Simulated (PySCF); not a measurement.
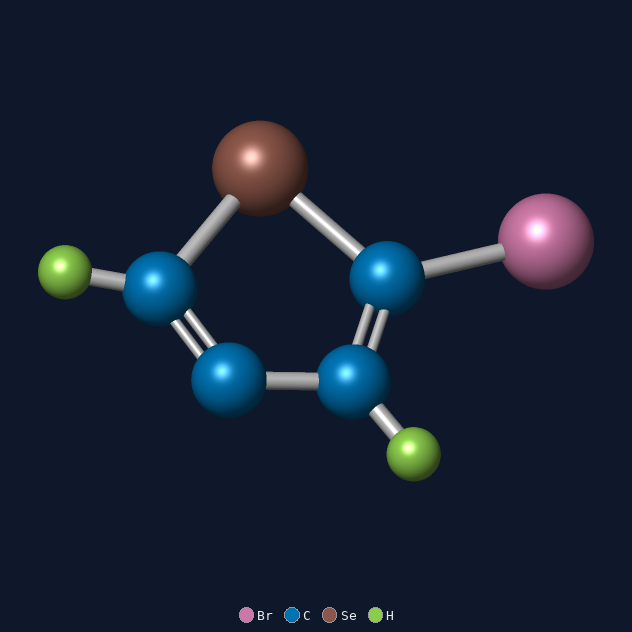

The picture shows a molecular structure as a ball-and-stick model.

Charge 0, doublet. The computed structure is the end point of a GFN2-xTB optimisation. No frequency run is at hand to confirm it as a minimum.

Count the atoms of each element.

C4H2BrSe, 8 atoms: 4 carbon, 2 hydrogen, 1 bromine and 1 selenium.

Which point group does it belong to?

Cs.

What is its SMILES?

Brc1c[c]c[se]1

Name some functional groups or characteristic bonds that it holds.

Among them: C–Br bond.

How many atoms are distinct by symmetry?

8: 1 Br, 1 C, 1 C, 1 C, 1 C, 1 Se, 1 H, 1 H.

More results for the same structure follow; atom numbers are the same in all pictures, views and colours differ.

Shape

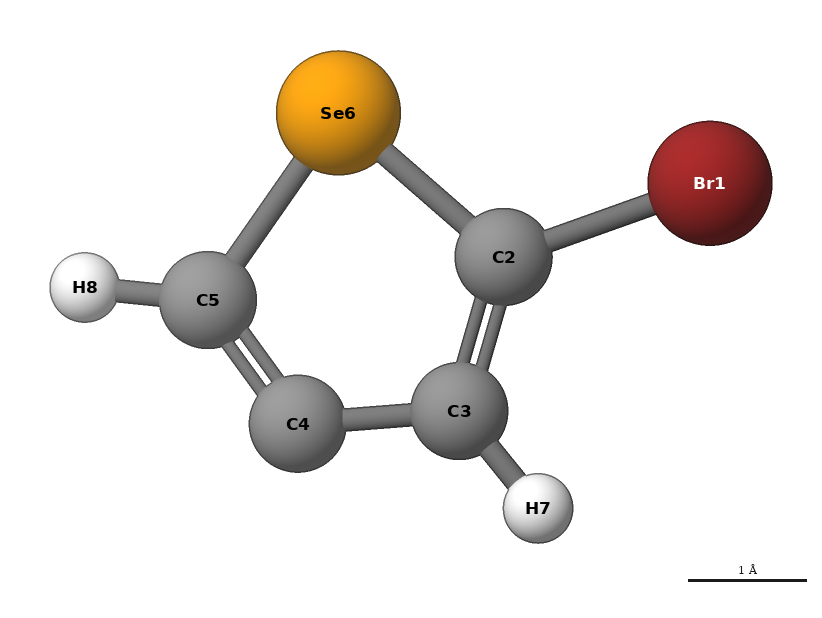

No frequency run is at hand to confirm it as a minimum.

Give the bond lengths.

```json
{"bond": "Br1–C2", "length (Å)": "1.887", "order": "single"}
{"bond": "C2–C3", "length (Å)": "1.362", "order": "aromatic"}
{"bond": "C2–Se6", "length (Å)": "1.886", "order": "aromatic"}
{"bond": "C3–C4", "length (Å)": "1.399", "order": "aromatic"}
{"bond": "C3–H7", "length (Å)": "1.075", "order": "single"}
{"bond": "C4–C5", "length (Å)": "1.310", "order": "aromatic"}
{"bond": "C5–Se6", "length (Å)": "1.944", "order": "aromatic"}
{"bond": "C5–H8", "length (Å)": "1.071", "order": "single"}
```

Electronic properties

No frequency run is at hand to confirm it as a minimum. Properties computed with UKS B3LYP, def2-TZVP-core on Br Se, pcH-1 on C H, non-relativistic (PySCF 2.14.0).

What does the calculation give?

- ⟨S²⟩ of the determinant: 0.759
- isotropic g value: 2.00448

Spin distribution

No frequency run is at hand to confirm it as a minimum. Method: UKS B3LYP, def2-TZVP-core on Br Se, pcH-1 on C H, non-relativistic (PySCF 2.14.0).

Give the isotropic hyperfine couplings (Fermi-contact term alone) of C2, C3, C4, C5, H7, H8.

```tsv
atom	isotope	a_iso (MHz)
C2	13C	98.0
C3	13C	41.5
C4	13C	371.5
C5	13C	39.4
H7	1H	23.3
H8	1H	49.4
```

Quadrupole coupling

No frequency run is at hand to confirm it as a minimum. Electric field gradients from the ground-state density, UKS B3LYP, def2-TZVP-core on Br Se, pcH-1 on C H, non-relativistic (PySCF 2.14.0), non-relativistic apart from any core potentials.

Give the largest field-gradient component, the quadrupole coupling constant and the asymmetry for 79Br at Br1 (Q = 313 mb), 2H at H7 (Q = 2.86 mb), 2H at H8 (Q = 2.86 mb).

| atom | V_zz (a.u.) | e²qQ/h (MHz) | η |
| --- | --- | --- | --- |
| Br1 | 7.992 | 587.7 | 0.03 |
| H7 | 0.329 | 0.221 | 0.08 |
| H8 | 0.339 | 0.228 | 0.09 |

The geometry is semi-empirical. Around Br, Se such bond lengths and angles can be off by a tenth of an ångström or more and by several degrees, and values that hang on the shape move with them.

Timing: the PySCF run behind this (8 atoms in its input) took 6.3 min of wall time on one thread (processor not recorded).
